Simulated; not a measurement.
# SiC: a trial structure relaxed, part 2 of 3

Where does SiC go from the start given, CrB type (Cmcm, No. 63)?

DFT r2SCAN, scalar-relativistic, plane waves, PAW. Earlier steps stand in the parts before.

## (3) Coarse relaxation (candidate A)

Contents of input.yaml:

```yaml
crystal:
  lattice:
    - [1.5746186512, -4.1546525898, 0.0]
    - [1.5746186512, 4.1546525898, 0.0]
    - [0.0, 0.0, 3.127958672]
  atoms:
    - { symbol: Si, position: [0.854, 0.146, 0.75] }
    - { symbol: Si, position: [0.146, 0.854, 0.25] }
    - { symbol: C, position: [0.55, 0.45, 0.75] }
    - { symbol: C, position: [0.45, 0.55, 0.25] }
basis:
  ecutwfc: 500
kpoints:
  mp_grid: { grid: [6, 6, 6] }
hamiltonian:
  xc: r2scan
scf:
  occupations: { method: gaussian, width: 0.1 }
  lower_state_search: "off"
output:
  forces: true
  stress: true
  eigenvalues: true
relax:
  adjacent_minimum: "off"
  f_tol: 0.04
  max_steps: 70
  cell: { stress_tol: 0.4 }
```

Launch:

```sh
$ dft run input.yaml --threads 1 --pin off --max-ram 3072MiB --backend cpu --events-out ev --progress --plain --runs-dir out
```

Log:

```text
Warning: RAYON_NUM_THREADS=1 ignored (pool sized by the plan → 1); use --threads N
Engine: dft, aarch64-unknown-linux-gnu
Pseudopotentials: kind: paw
Pseudopotential: Si, paw, valence charge 4, recommended cutoff 500 eV (meta_gga), Si.paw
Pseudopotential: C, paw, valence charge 4, recommended cutoff 500 eV (meta_gga), C.paw
Functional definition: r2SCAN
  parameter k0 = 0.174
  parameter k1 = 0.065
  parameter a1 = 4.9479
  exchange = r2scan_x(k0 = k0, k1 = k1, a1 = a1)
  correlation = r2scan_c
Crystal: 4 atoms, lattice volume = 40.926 Å³
Basis set: ecut = 500 eV, 1021 PW (Γ), exchange–correlation on 144×144×96 points (64 copies of the dense FFT grid, shifted against one another)
Bands: 12, of which v1, the nominal top of the filled ones, is band 8 counted from 1 (7 counted from 0)
Symmetry: 8 space group operations
Space group: Cmcm (ITA 63), of the structure as read, at distance tolerance 3.4e-5 Å
k-points: 52 of 216
Non-local potential: Si, projectors of the file, l = 0: 2, l = 1: 2, l = 2: 2
Non-local potential: C, projectors of the file, l = 0: 2, l = 1: 2, l = 2: 1
PAW form: soft (Blöchl's): semilocal exchange-correlation on the pseudo side does not see the compensation charge
PAW frozen core: Si, regenerated for the run's functional (the file was generated under x = pbe(κ = 0.804, μ = 0.2195149727645171), c = pbe(β = 0.06672455060314922))
PAW frozen core: C, regenerated for the run's functional (the file was generated under x = pbe(κ = 0.804, μ = 0.2195149727645171), c = pbe(β = 0.06672455060314922))
PAW one-centre angular grid: Si, 302 points (default); XC on 160 Gauss nodes
PAW one-centre angular grid: C, 302 points (default); XC on 239 of its mesh's 2573 points in the sphere
Initial density: superposition of atomic densities (neutral atoms: chi_scale 0, normalization atom), corrected by the library's trained network
Initial wavefunctions: pseudopotential atomic-orbital guess
Functional: x = r2scan, c = r2scan; τ floored in thin density (d = 2e-4 eV/Å³)
SCF iter   1: F=-1772.447616 eV  HF=-1772.406483 eV  |F-HF|=4.11e-2  |Δ(HF+E_count)|=         —  Δρ=8.28e-3  dr2=2.57e-2  dr2_τ=7.47e-2  ethr=1.77e-3  ⟨swp⟩=5.4  Hψ=4156  notcnv=0
preconditioner: auto → none  [metal: Δε(μ)=0.046 eV  Ē_g=10.371 eV  σ=0.100 eV  W_gap=0.25  n_scr=8 (ndim 8)  ℏωp=23.2 eV  f_vac=0.000  D(μ)=1.03/eV (n_scr^D=8)  sad-step TF]
SCF iter   2: F=-1772.458562 eV  HF=-1772.461369 eV  |F-HF|=2.81e-3  |Δ(HF+E_count)|=   5.49e-2  Δρ=4.77e-3  dr2=8.89e-3  dr2_τ=1.71e-4  ethr=1.60e-4  ⟨swp⟩=2.1  Hψ=1839  notcnv=0  defer=8
SCF iter   3: F=-1772.459021 eV  HF=-1772.462013 eV  |F-HF|=2.99e-3  |Δ(HF+E_count)|=   6.44e-4  Δρ=2.75e-3  dr2=4.24e-3  dr2_τ=2.75e-4  ethr=5.56e-5  ⟨swp⟩=2.0  Hψ=1210  notcnv=0  defer=8
SCF iter   4: F=-1772.460951 eV  HF=-1772.460908 eV  |F-HF|=4.27e-5  |Δ(HF+E_count)|=   1.10e-3  Δρ=4.81e-4  dr2=8.48e-5  dr2_τ=2.16e-6  ethr=2.65e-5  ⟨swp⟩=2.4  Hψ=1168  notcnv=0  defer=8
SCF iter   5: F=-1772.460982 eV  HF=-1772.460973 eV  |F-HF|=9.66e-6  |Δ(HF+E_count)|=   6.44e-5  Δρ=1.51e-4  dr2=6.28e-6  dr2_τ=5.89e-8  ethr=5.30e-7  ⟨swp⟩=2.1  Hψ=973  notcnv=0  defer=8
SCF iter   6: F=-1772.460985 eV  HF=-1772.460985 eV  |F-HF|=1.41e-7  |Δ(HF+E_count)|=   1.22e-5  Δρ=1.98e-5  dr2=3.65e-7  dr2_τ=4.88e-9  ethr=3.92e-8  ⟨swp⟩=2.0  Hψ=1017  notcnv=0  defer=8
SCF iter   7: F=-1772.460985 eV  HF=-1772.460985 eV  |F-HF|=1.88e-8  |Δ(HF+E_count)|=   3.76e-8  Δρ=8.55e-6  dr2=4.41e-8  dr2_τ=8.77e-10  ethr=6.25e-10  ⟨swp⟩=6.6  Hψ=3218  notcnv=0
SCF 1 converged in 7 iterations: F = -1772.460985 eV  dr2 = 4.41e-8
relax step   1: F+E_penalty+E_count = -1772.46098470 eV  Δ(F+E_penalty+E_count) = +0.000e0 eV  max|allowed force component| = 7.789e-1 eV/Å  Δτ_max = 0.0000 Å  P = +0.058 GPa  Ω = 40.926 Å³  (7 SCF iters, dr2 threshold 1.00e-7 eV, accepted)
[... from here on, the SCF cycles and remarks between the steps are left out ...]
relax step   2: F+E_penalty+E_count = -1772.87829561 eV  Δ(F+E_penalty+E_count) = -4.173e-1 eV  max|allowed force component| = 7.534e-1 eV/Å  Δτ_max = 0.0460 Å  P = -2.590 GPa  Ω = 40.863 Å³  energy of the carried Pulay correction = +8.504e-6 eV  (6 SCF iters, dr2 threshold 4.00e-7 eV, accepted)
relax step   3: F+E_penalty+E_count = -1773.43740700 eV  Δ(F+E_penalty+E_count) = -5.591e-1 eV  max|allowed force component| = 4.025e-1 eV/Å  Δτ_max = 0.0633 Å  P = -6.168 GPa  Ω = 40.310 Å³  energy of the carried Pulay correction = +8.365e-5 eV  (6 SCF iters, dr2 threshold 4.00e-7 eV, accepted)
relax step   4: F+E_penalty+E_count = -1774.06089763 eV  Δ(F+E_penalty+E_count) = -6.235e-1 eV  max|allowed force component| = 6.941e-1 eV/Å  Δτ_max = 0.0485 Å  P = -2.695 GPa  Ω = 38.827 Å³  energy of the carried Pulay correction = +2.905e-4 eV  (7 SCF iters, dr2 threshold 4.00e-7 eV, accepted)
relax step   5: F+E_penalty+E_count = -1774.91360823 eV  Δ(F+E_penalty+E_count) = -8.527e-1 eV  max|allowed force component| = 1.075e0 eV/Å  Δτ_max = 0.0478 Å  P = +2.483 GPa  Ω = 37.787 Å³  energy of the carried Pulay correction = +4.401e-4 eV  (7 SCF iters, dr2 threshold 4.00e-7 eV, accepted)
relax step   6: F+E_penalty+E_count = -1775.44253697 eV  Δ(F+E_penalty+E_count) = -5.289e-1 eV  max|allowed force component| = 1.261e0 eV/Å  Δτ_max = 0.0327 Å  P = +14.165 GPa  Ω = 37.170 Å³  energy of the carried Pulay correction = +5.308e-4 eV  (7 SCF iters, dr2 threshold 4.00e-7 eV, accepted)
relax step   7: F+E_penalty+E_count = -1775.99027517 eV  Δ(F+E_penalty+E_count) = -5.477e-1 eV  max|allowed force component| = 6.138e-1 eV/Å  Δτ_max = 0.0368 Å  P = +6.969 GPa  Ω = 39.170 Å³  energy of the carried Pulay correction = +2.419e-4 eV  (7 SCF iters, dr2 threshold 4.00e-7 eV, accepted)
relax step   8: F+E_penalty+E_count = -1776.02318843 eV  Δ(F+E_penalty+E_count) = -3.291e-2 eV  max|allowed force component| = 3.499e-1 eV/Å  Δτ_max = 0.0132 Å  P = +7.247 GPa  Ω = 40.967 Å³  energy of the carried Pulay correction = -5.499e-6 eV  (7 SCF iters, dr2 threshold 4.00e-7 eV, accepted)
relax step   9: F+E_penalty+E_count = -1776.13368593 eV  Δ(F+E_penalty+E_count) = -1.105e-1 eV  max|allowed force component| = 5.352e-1 eV/Å  Δτ_max = 0.0170 Å  P = -0.853 GPa  Ω = 42.164 Å³  energy of the carried Pulay correction = -1.645e-4 eV  (6 SCF iters, dr2 threshold 4.00e-7 eV, accepted)
relax step  10: F+E_penalty+E_count = -1776.14122082 eV  Δ(F+E_penalty+E_count) = -7.535e-3 eV  max|allowed force component| = 1.387e-1 eV/Å  Δτ_max = 0.0073 Å  P = +0.734 GPa  Ω = 41.997 Å³  energy of the carried Pulay correction = -1.426e-4 eV  (5 SCF iters, dr2 threshold 4.00e-7 eV, accepted)
relax step  11: F+E_penalty+E_count = -1776.14370761 eV  Δ(F+E_penalty+E_count) = -2.487e-3 eV  max|allowed force component| = 6.106e-2 eV/Å  Δτ_max = 0.0042 Å  P = +0.412 GPa  Ω = 42.409 Å³  energy of the carried Pulay correction = -1.964e-4 eV  (6 SCF iters, dr2 threshold 4.00e-7 eV, accepted)
relax step  12: F+E_penalty+E_count = -1776.14494747 eV  Δ(F+E_penalty+E_count) = -1.240e-3 eV  max|allowed force component| = 3.868e-2 eV/Å  Δτ_max = 0.0041 Å  P = -0.130 GPa  Ω = 42.655 Å³  energy of the carried Pulay correction = -2.283e-4 eV  (5 SCF iters, dr2 threshold 4.00e-7 eV, accepted)
relax step  13: F+E_penalty+E_count = -1776.14542961 eV  Δ(F+E_penalty+E_count) = -4.821e-4 eV  max|allowed force component| = 4.061e-2 eV/Å  Δτ_max = 0.0018 Å  P = -0.057 GPa  Ω = 42.773 Å³  energy of the carried Pulay correction = -2.435e-4 eV  (5 SCF iters, dr2 threshold 4.00e-7 eV, accepted)
relax step  14: F+E_penalty+E_count = -1776.14678716 eV  Δ(F+E_penalty+E_count) = -1.358e-3 eV  max|allowed force component| = 3.700e-2 eV/Å  Δτ_max = 0.0091 Å  P = +0.104 GPa  Ω = 43.105 Å³  energy of the carried Pulay correction = -2.862e-4 eV  (6 SCF iters, dr2 threshold 4.00e-7 eV, accepted)
relax step  15: F+E_penalty+E_count = -1776.16776679 eV  Δ(F+E_penalty+E_count) = -2.098e-2 eV  max|allowed force component| = 3.078e-1 eV/Å  Δτ_max = 0.0313 Å  P = +1.233 GPa  Ω = 44.117 Å³  energy of the carried Pulay correction = -4.140e-4 eV  (6 SCF iters, dr2 threshold 4.00e-7 eV, accepted)
relax step  16: F+E_penalty+E_count = -1776.35641824 eV  Δ(F+E_penalty+E_count) = -1.887e-1 eV  max|allowed force component| = 7.510e-1 eV/Å  Δτ_max = 0.0483 Å  P = +1.501 GPa  Ω = 47.925 Å³  energy of the carried Pulay correction = -8.695e-4 eV  (7 SCF iters, dr2 threshold 4.00e-7 eV, accepted)
relax step  17: F+E_penalty+E_count = -1776.67676474 eV  Δ(F+E_penalty+E_count) = -3.203e-1 eV  max|allowed force component| = 7.969e-1 eV/Å  Δτ_max = 0.0621 Å  P = +2.653 GPa  Ω = 51.965 Å³  energy of the carried Pulay correction = -1.312e-3 eV  (7 SCF iters, dr2 threshold 4.00e-7 eV, accepted)
relax step  18: F+E_penalty+E_count = -1776.91440142 eV  Δ(F+E_penalty+E_count) = -2.376e-1 eV  max|allowed force component| = 7.288e-1 eV/Å  Δτ_max = 0.0608 Å  P = -0.435 GPa  Ω = 56.126 Å³  energy of the carried Pulay correction = -1.731e-3 eV  (10 SCF iters, dr2 threshold 4.00e-7 eV, accepted)
relax step  19: F+E_penalty+E_count = -1776.94051532 eV  Δ(F+E_penalty+E_count) = -2.611e-2 eV  max|allowed force component| = 3.343e-1 eV/Å  Δτ_max = 0.1164 Å  P = -8.291 GPa  Ω = 61.193 Å³  energy of the carried Pulay correction = -2.195e-3 eV  (9 SCF iters, dr2 threshold 4.00e-7 eV, accepted)
relax step  20: F+E_penalty+E_count = -1777.15602969 eV  Δ(F+E_penalty+E_count) = -2.155e-1 eV  max|allowed force component| = 5.284e-1 eV/Å  Δτ_max = 0.0616 Å  P = -1.518 GPa  Ω = 56.003 Å³  energy of the carried Pulay correction = -1.719e-3 eV  (8 SCF iters, dr2 threshold 4.00e-7 eV, accepted)
relax step  21: F+E_penalty+E_count = -1777.26943684 eV  Δ(F+E_penalty+E_count) = -1.134e-1 eV  max|allowed force component| = 6.998e-1 eV/Å  Δτ_max = 0.0722 Å  P = +0.358 GPa  Ω = 52.354 Å³  energy of the carried Pulay correction = -1.353e-3 eV  (7 SCF iters, dr2 threshold 4.00e-7 eV, accepted)
relax step  22: F+E_penalty+E_count = -1777.68134591 eV  Δ(F+E_penalty+E_count) = -4.119e-1 eV  max|allowed force component| = 1.238e0 eV/Å  Δτ_max = 0.1151 Å  P = -8.547 GPa  Ω = 48.599 Å³  energy of the carried Pulay correction = -9.462e-4 eV  (7 SCF iters, dr2 threshold 4.00e-7 eV, accepted)
relax step  23: F+E_penalty+E_count = -1778.45210392 eV  Δ(F+E_penalty+E_count) = -7.708e-1 eV  max|allowed force component| = 1.507e0 eV/Å  Δτ_max = 0.0976 Å  P = -11.318 GPa  Ω = 44.867 Å³  energy of the carried Pulay correction = -5.069e-4 eV  (7 SCF iters, dr2 threshold 4.00e-7 eV, accepted)
relax step  24: F+E_penalty+E_count = -1779.18564933 eV  Δ(F+E_penalty+E_count) = -7.335e-1 eV  max|allowed force component| = 1.011e0 eV/Å  Δτ_max = 0.0951 Å  P = -7.794 GPa  Ω = 41.628 Å³  energy of the carried Pulay correction = -9.386e-5 eV  (7 SCF iters, dr2 threshold 4.00e-7 eV, accepted)
relax step  25: F+E_penalty+E_count = -1778.93213028 eV  Δ(F+E_penalty+E_count) = +2.535e-1 eV  max|allowed force component| = 3.363e0 eV/Å  Δτ_max = 0.1131 Å  P = +12.891 GPa  Ω = 39.433 Å³  energy of the carried Pulay correction = +2.051e-4 eV  (7 SCF iters, dr2 threshold 4.00e-7 eV, rejected (line search))
relax step  26: F+E_penalty+E_count = -1779.35144752 eV  Δ(F+E_penalty+E_count) = -1.658e-1 eV  max|allowed force component| = 5.775e-1 eV/Å  Δτ_max = 0.0399 Å  P = -2.991 GPa  Ω = 40.676 Å³  energy of the carried Pulay correction = +3.385e-5 eV  (8 SCF iters, accepted)
relax step  27: F+E_penalty+E_count = -1779.37472036 eV  Δ(F+E_penalty+E_count) = -2.327e-2 eV  max|allowed force component| = 3.625e-1 eV/Å  Δτ_max = 0.0176 Å  P = -0.818 GPa  Ω = 39.951 Å³  energy of the carried Pulay correction = +1.330e-4 eV  (6 SCF iters, dr2 threshold 4.00e-7 eV, accepted)
relax step  28: F+E_penalty+E_count = -1779.37790732 eV  Δ(F+E_penalty+E_count) = -3.187e-3 eV  max|allowed force component| = 1.190e-1 eV/Å  Δτ_max = 0.0100 Å  P = -0.500 GPa  Ω = 39.861 Å³  energy of the carried Pulay correction = +1.454e-4 eV  (6 SCF iters, dr2 threshold 4.00e-7 eV, accepted)
relax step  29: F+E_penalty+E_count = -1779.38049768 eV  Δ(F+E_penalty+E_count) = -2.590e-3 eV  max|allowed force component| = 2.540e-2 eV/Å  Δτ_max = 0.0031 Å  P = +0.017 GPa  Ω = 39.788 Å³  energy of the carried Pulay correction = +1.556e-4 eV  (5 SCF iters, dr2 threshold 4.00e-7 eV, accepted)
relax step  30: F+E_penalty+E_count = -1779.39485452 eV  Δ(F+E_penalty+E_count) = -1.436e-2 eV  max|allowed force component| = 1.853e-2 eV/Å  Δτ_max = 0.0000 Å  P = +0.476 GPa  Ω = 39.788 Å³  stress off target by 1.11e0 GPa  SCF on the basis re-selected at this cell (its energy is not comparable with the rows above)  (6 SCF iters)
relax step  31: F+E_penalty+E_count = -1779.39523239 eV  Δ(F+E_penalty+E_count) = -3.779e-4 eV  max|allowed force component| = 5.230e-3 eV/Å  Δτ_max = 0.0016 Å  P = -0.060 GPa  Ω = 39.920 Å³  energy of the carried Pulay correction = -1.777e-5 eV  (5 SCF iters, dr2 threshold 4.00e-7 eV, accepted)
relax step  32: F+E_penalty+E_count = -1779.39525007 eV  Δ(F+E_penalty+E_count) = -1.767e-5 eV  max|allowed force component| = 5.044e-3 eV/Å  Δτ_max = 0.0000 Å  P = -0.059 GPa  Ω = 39.920 Å³  stress off target by 9.81e-2 GPa  SCF on the basis re-selected at this cell (its energy is not comparable with the rows above)  (4 SCF iters)
basis re-selected at this cell: Δ(F+E_penalty+E_count) = -1.767e-5 eV, ΔP = +0.002 GPa vs the last step (what re-selecting the basis moved, of the pressure what is left beyond the Pulay correction that the steps carried, after the strain that the cell walked since its last selection, with what the two solves' SCF thresholds leave and, on support functions, any second-order correction that the steps lacked; it is no measure of the basis error at this ecutwfc). This SCF's stress stands 9.81e-2 GPa from its target on what of the cell is left free (relax.cell.stress_tol is 4.00e-1 GPa) and its largest allowed force component is 5.04e-3 eV/Å (relax.f_tol is 4.00e-2 eV/Å): within both
SCF converged after 4 iterations
Free energy (F): -1779.395250 eV
Harris-Foulkes:  -1779.395250 eV  (|F-HF|=5.18e-11)
Internal energy: -1779.391233 eV  (E = F + TS)
E sigma→0 (E₀):  -1779.393242 eV
Entropy (-TS):   -0.004017 eV (-1.004 meV/atom)
Fermi energy:    11.465268 eV
--- Per-component energies (eV) ---
  E_band       = 60.715859
  E_kinetic    = 266.435118
  E_local      = -235.169895  (includes V_loc(G=0)·N_el)
  E_nonlocal   = 101.132300
  E_hartree    = 84.434289
  E_xc         = -200.412368
  E_vxc        = -234.726422  (∫ρ·V_xc dr)
  E_paw        = -1239.569898  (= ΣΔE_a)
  E_vpaw       = -17.139092  (= ΣTr[D̂ρ^β])
  E_aug_tail   = 0.000017  (compensation charges beyond the density's cutoff)
  E_vtau       = 11.315286  (kinetic-family band-sum trace: ∫τ·v_τ [+ j·A + Jᵃ·Aᵃ] dr)
  E_ewald      = -556.038384
  E_core_change = -0.202413  (= ΣΔE_core)
  E_smearing   = -0.004017  (= −TS)
  E_closure    = 0.000000  (closes the sum)
  Σ components = -1779.395250   (vs F -1779.395250, Δ=0.00e0)
--- Forces (eV/Å), atoms counted from 1 ---
  atom   1  Si     0.00000000    -0.00504446     0.00000000
  atom   2  Si    -0.00000000     0.00504446     0.00000000
  atom   3  C      0.00000000    -0.00128182     0.00000000
  atom   4  C     -0.00000000     0.00128182     0.00000000
  max |Σ_I F_I| component: 0.00e0 eV/Å
--- Stress (GPa, compression-positive) ---
       -0.019245       0.000000      -0.000000
        0.000000      -0.058998       0.000000
       -0.000000       0.000000      -0.098112
  P = ⅓ Tr σ = -0.0588 GPa (-0.588 kbar)
--- Band table (eV; the first three rows and the last of 52) ---
  k-point 0: bands = ["-7.6443", "-1.2300", "-1.0129", "6.2579", "7.0548", "9.5132", "11.1177", "11.4862", "14.0436", "16.9392", "17.0886", "18.4418"]
  k-point 1: bands = ["-7.1059", "-0.6247", "-0.5058", "4.7779", "6.7763", "9.3133", "11.3429", "11.4495", "13.5548", "15.1499", "16.9178", "17.7897"]
  k-point 2: bands = ["-5.5125", "-0.0065", "1.1639", "2.0083", "7.3806", "8.2522", "8.2654", "11.7425", "13.3835", "14.1714", "16.6811", "18.1083"]
  k-point 51: bands = ["-2.8128", "-2.8128", "2.0086", "2.0086", "7.5698", "7.5698", "10.2787", "10.2787", "12.2424", "12.2424", "18.7724", "18.7724"]
--- Relaxed structure (30 steps of the walk, 29 accepted, 2 SCFs on fresh bases) ---
  F+E_penalty+E_count = -1779.39525007 eV   max|allowed force component| = 5.044e-3 eV/Å   (the final SCF, on the basis selected at the relaxed cell)
  cell:  # Å, volume = 39.9197 Å³
    - [1.4980774265644725, -5.232722677672956, -5.713020050559917e-33]
    - [1.4980774265644725, 5.232722677672956, 1.5525010510093375e-32]
    - [9.789414119772798e-33, 7.994854013966354e-33, 2.546218573586816]
  atoms:
    - { symbol: Si, position: [0.8373526453064479, 0.16264735469355202, 0.75] }
    - { symbol: Si, position: [0.16264735469355202, 0.8373526453064479, 0.24999999999999997] }
    - { symbol: C, position: [0.4610219797338526, 0.5389780202661474, 0.75] }
    - { symbol: C, position: [0.5389780202661474, 0.4610219797338526, 0.24999999999999997] }
```

Run time: 2.6 min. Hardware: 1 thread of Arm Neoverse V2, shared host; peak memory 0.47 GiB.

The steps of the relaxation:

| step | E - E(step 1) (eV/cell) | largest force component (eV/Å) | pressure (GPa) | volume (Å³) |
| --- | --- | --- | --- | --- |
| 1 | 0.0000 | 0.7789 | 0.06 | 40.93 |
| 2 | -0.4173 | 0.7534 | -2.59 | 40.86 |
| 3 | -0.9764 | 0.4025 | -6.17 | 40.31 |
| 4 | -1.5999 | 0.6941 | -2.69 | 38.83 |
| 5 | -2.4526 | 1.0748 | 2.48 | 37.79 |
| 6 | -2.9816 | 1.2606 | 14.17 | 37.17 |
| 7 | -3.5293 | 0.6138 | 6.97 | 39.17 |
| 8 | -3.5622 | 0.3499 | 7.25 | 40.97 |
| 9 | -3.6727 | 0.5352 | -0.85 | 42.16 |
| 10 | -3.6802 | 0.1387 | 0.73 | 42.00 |
| 11 | -3.6827 | 0.0611 | 0.41 | 42.41 |
| 12 | -3.6840 | 0.0387 | -0.13 | 42.66 |
| 13 | -3.6844 | 0.0406 | -0.06 | 42.77 |
| 14 | -3.6858 | 0.0370 | 0.10 | 43.11 |
| 15 | -3.7068 | 0.3078 | 1.23 | 44.12 |
| 16 | -3.8954 | 0.7510 | 1.50 | 47.92 |
| 17 | -4.2158 | 0.7969 | 2.65 | 51.97 |
| 18 | -4.4534 | 0.7288 | -0.43 | 56.13 |
| 19 | -4.4795 | 0.3343 | -8.29 | 61.19 |
| 20 | -4.6950 | 0.5284 | -1.52 | 56.00 |
| 21 | -4.8085 | 0.6998 | 0.36 | 52.35 |
| 22 | -5.2204 | 1.2376 | -8.55 | 48.60 |
| 23 | -5.9911 | 1.5066 | -11.32 | 44.87 |
| 24 | -6.7247 | 1.0107 | -7.79 | 41.63 |
| 25 | -6.4711 | 3.3630 | 12.89 | 39.43 |
| 26 | -6.8905 | 0.5775 | -2.99 | 40.68 |
| 27 | -6.9137 | 0.3625 | -0.82 | 39.95 |
| 28 | -6.9169 | 0.1190 | -0.50 | 39.86 |
| 29 | -6.9195 | 0.0254 | 0.02 | 39.79 |
| 30 | -6.9339 | 0.0185 | 0.48 | 39.79 |
| 31 | -6.9342 | 0.0052 | -0.06 | 39.92 |
| 32 | -6.9343 | 0.0050 | -0.06 | 39.92 |

Step 1 is the start. Steps 30, 32 each repeat the geometry before them on a plane-wave basis chosen anew, so the energy can jump there without any move. Step 25 was tried and not accepted.

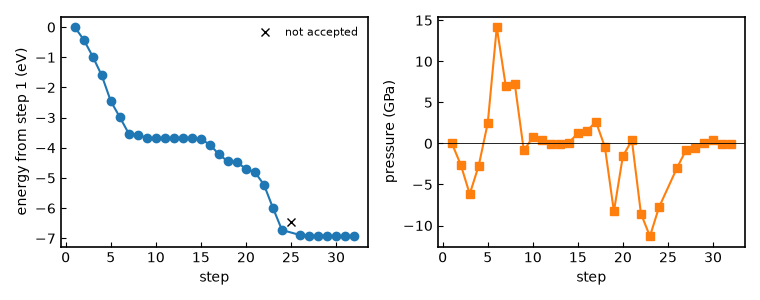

Energy and pressure along the relaxation.

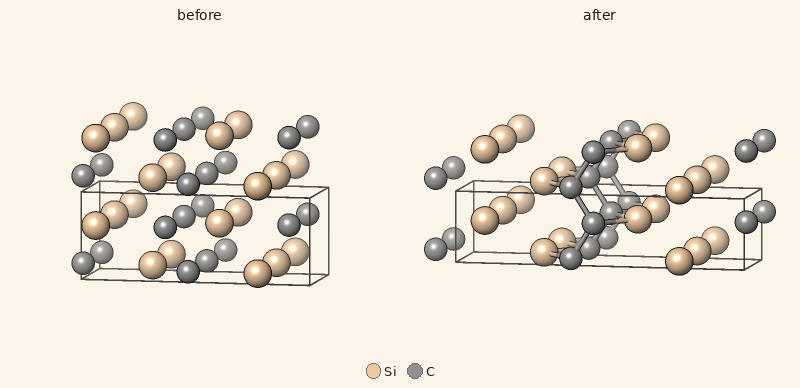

Before and after, at one scale.

Lengths and angles in the start's conventional setting:

|  | before | after | change |
| --- | --- | --- | --- |
| a (Å) | 3.149 | 2.996 | -4.9 % |
| b (Å) | 8.309 | 10.465 | +25.9 % |
| c (Å) | 3.128 | 2.546 | -18.6 % |
| volume (Å³/atom) | 10.23 | 9.98 | -2.5 % |
| shortest distance (Å) | 1.771 | 1.512 | -14.6 % |
| space group (0.01 Å) | Cmcm | Cmcm | same |

Forces and stress were held to the start's 8 operations: a distortion of lower symmetry was not tested.

(Part 2 of 3 ends here.)
